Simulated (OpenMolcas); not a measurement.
# A workflow on RbLi (SMILES [Li][Rb])

Aim: a single-point energy (HF/ANO-RCC-VDZP), then a single-point energy (CASSCF(8,8)/ANO-RCC-VDZP), then a single-point energy (CASPT2(8,8)/ANO-RCC-VDZP) of RbLi. 

The results are computed with OpenMolcas 26.06.

## (1) The molecule

RbLi: 2 atoms, total charge 0, spin state singlet. As SMILES, `[Li][Rb]`. The shape comes from GFN2-xTB, which is rough for such elements, and wasn't checked as a minimum.

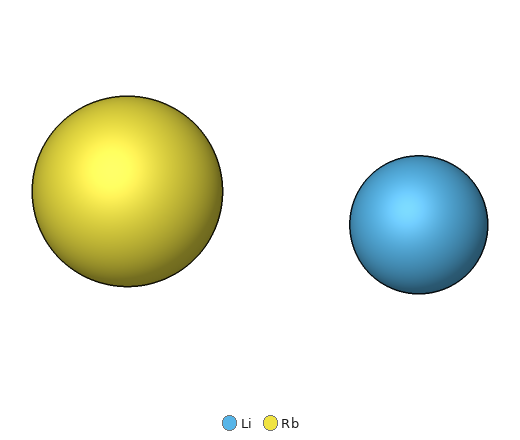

Viewed from a chosen angle; lithium blue, rubidium yellow.

## (2) The energy at HF/ANO-RCC-VDZP (DKH2) (run 1)

step1.input reads:

```
&GATEWAY
 Coord
 2
 angstrom
 Li       0.000000       0.000000       0.000000
 Rb       0.000000       0.000000       3.150370
 Basis=ANO-RCC-VDZP
 Group=NoSym

&SEWARD

&SCF
 PrOrbitals=1 1
```

Launch:

```console
$ export MOLCAS_MEM=1860
$ pymolcas step1.input > step1.log
```

Output:

```text
--- Start Module: gateway ---
[...]
--- Stop Module: gateway /rc=_RC_ALL_IS_WELL_ ---
--- Start Module: seward ---
[...]
      Basis functions           45
--- Stop Module: seward /rc=_RC_ALL_IS_WELL_ ---
[...]
--- Start Module: scf ---
[...]
       Convergence after   9 Iterations
[...]
::    Total SCF energy                              -2986.3076347701
[...]
      Total spin, S                                     0.0000000000
[...]
      Total electronic charge=   40.000000
      Total            charge=   -0.000000
[...]
      Dipole Moment (debye):
      Origin of the operator (angstrom)=    0.0000    0.0000    2.9099
                   X= -4.1943E-10               Y= -1.5546E-10               Z=  4.3164E+00           Total=  4.3164E+00
      Quadrupole Moment (debye*angstrom):
[...]
--- Stop Module: scf /rc=_RC_ALL_IS_WELL_ ---
[...]
```

Wall time 3.6 s (1 thread of Arm Neoverse V1, shared host); peak memory 0.38 GiB.

## (3) The energy at CASSCF(8,8)/ANO-RCC-VDZP (DKH2) (run 2)

step2.inp reads:

```
* LiRb CASSCF
&GATEWAY
COORD
2
angstrom
Li       0.000000       0.000000       0.000000
Rb       0.000000       0.000000       3.150370
BASIS = ANO-RCC-VDZP
GROUP = NoSym
&SEWARD
&RASSCF
FILEORB = $CurrDir/step1.ScfOrb
SPIN = 1
NACTEL = 8 0 0
INACTIVE = 16
RAS2 = 8
ORBLISTING = Nothing
```

Launch:

```console
$ export MOLCAS_MEM=1860
$ pymolcas step2.inp > step2.log
```

Output:

```text
--- Start Module: gateway ---
[...]
--- Stop Module: gateway /rc=_RC_ALL_IS_WELL_ ---
--- Start Module: seward ---
[...]
      Basis functions           45
--- Stop Module: seward /rc=_RC_ALL_IS_WELL_ ---
[...]
--- Start Module: rasscf ---
[...]
      Number of active orbitals                  8
[...]
      Spin quantum number                      0.0
[...]
      Active orbitals                            8
[...]
      Number of CSFs                          1764
[...]
      Number of root(s) required                 1
[...]
      Convergence after 28 iterations
[...]
      printout of CI-coefficients larger than  0.05 for root  1
      energy=   -2986.335191
      conf/sym  11111111     Coeff  Weight
             1  22220000   0.94534 0.89367
            18  22202000  -0.15406 0.02374
            20  22200200  -0.18901 0.03572
            23  22200020  -0.18901 0.03572
            27  22200002  -0.10285 0.01058
      Natural orbitals and occupation numbers for root  1
      sym 1:   1.999567   1.999881   1.999881   1.787983   0.047931   0.071573   0.071573   0.021612
      ************************************************************************************************************************
      *                                                    Final results                                                     *
[...]
::    RASSCF root number  1 Total energy:  -2986.33519136
[...]
      Total electronic charge=   40.000000
      Total            charge=   -0.000000
[...]
      Dipole Moment (debye):
      Origin of the operator (angstrom)=    0.0000    0.0000    2.9099
                   X= -3.2661E-10               Y= -1.3663E-10               Z=  5.3551E+00           Total=  5.3551E+00
      Quadrupole Moment (debye*angstrom):
[...]
--- Stop Module: rasscf /rc=_RC_ALL_IS_WELL_ ---
[...]
```

Wall time 5.7 s (1 thread of Arm Neoverse V1, shared host); peak memory 0.38 GiB.

## (4) The energy at CASPT2(8,8)/ANO-RCC-VDZP (DKH2, ipea shift 0.25 Eh, pt2 variant SS) (run 3)

step3.inp reads:

```
&GATEWAY
 Coord
 2
 angstrom
 Li       0.000000       0.000000       0.000000
 Rb       0.000000       0.000000       3.150370
 Basis=ANO-RCC-VDZP
 Group=NoSym

&SEWARD

&RASSCF
 FileOrb=$CurrDir/step2.RasOrb
 Spin=1
 Nactel=8 0 0
 Inactive=16
 Ras2=8
 OrbListing=Nothing

&CASPT2
 Imaginary=0.2
```

Launch:

```console
$ export MOLCAS_MEM=1860
$ pymolcas step3.inp > step3.log
```

Output:

```text
--- Start Module: gateway ---
[...]
--- Stop Module: gateway /rc=_RC_ALL_IS_WELL_ ---
[...]
      Basis functions           45
[...]
--- Start Module: rasscf ---
[...]
      Number of active orbitals                  8
[...]
      Spin quantum number                      0.0
[...]
      Active orbitals                            8
[...]
      Number of CSFs                          1764
[...]
      Number of root(s) required                 1
[...]
      Convergence after  6 iterations
[...]
      printout of CI-coefficients larger than  0.05 for root  1
      energy=   -2986.335191
      conf/sym  11111111     Coeff  Weight
             1  22220000  -0.94534 0.89368
            18  22202000   0.15403 0.02373
            20  22200200   0.18902 0.03573
            23  22200020   0.18902 0.03573
            27  22200002   0.10286 0.01058
      Natural orbitals and occupation numbers for root  1
      sym 1:   1.999567   1.999881   1.999881   1.787986   0.047913   0.071579   0.071579   0.021615
      ************************************************************************************************************************
      *                                                    Final results                                                     *
[...]
::    RASSCF root number  1 Total energy:  -2986.33519136
[...]
      Total electronic charge=   40.000000
      Total            charge=   -0.000000
[...]
      Dipole Moment (debye):
      Origin of the operator (angstrom)=    0.0000    0.0000    2.9099
                   X= -3.2669E-10               Y= -1.3659E-10               Z=  5.3573E+00           Total=  5.3573E+00
      Quadrupole Moment (debye*angstrom):
[...]
--- Stop Module: rasscf /rc=_RC_ALL_IS_WELL_ ---
[...]
--- Start Module: caspt2 ---
[...]
      E2 (Variational):          -0.1143640808
      Total energy:           -2986.4495554388
[...]
      Reference weight:           0.96069
[...]
::    CASPT2 Root  1     Total energy:  -2986.44955544
[...]
--- Stop Module: caspt2 /rc=_RC_ALL_IS_WELL_ ---
[...]
```

Wall time 5.1 s (1 thread of Arm Neoverse V1, shared host); peak memory 0.38 GiB.

## (5) Results

| quantity | value |
| --- | --- |
| run 1, HF/ANO-RCC-VDZP: total energy | -2986.30763 Eh |
| run 1, HF/ANO-RCC-VDZP: dipole moment | 4.32 D |
| run 1, HF/ANO-RCC-VDZP: HOMO energy | -4.12 eV |
| run 1, HF/ANO-RCC-VDZP: LUMO energy | 0.19 eV |
| run 1, HF/ANO-RCC-VDZP: HOMO–LUMO gap | 4.31 eV |
| run 2, CASSCF(8,8)/ANO-RCC-VDZP: total energy | -2986.33519 Eh |
| run 2, CASSCF(8,8)/ANO-RCC-VDZP: dipole moment (CASSCF density) | 5.36 D |
| run 3, CASPT2(8,8)/ANO-RCC-VDZP: total energy | -2986.44956 Eh |
| run 3, CASPT2(8,8)/ANO-RCC-VDZP: dipole moment (CASSCF density) | 5.36 D |
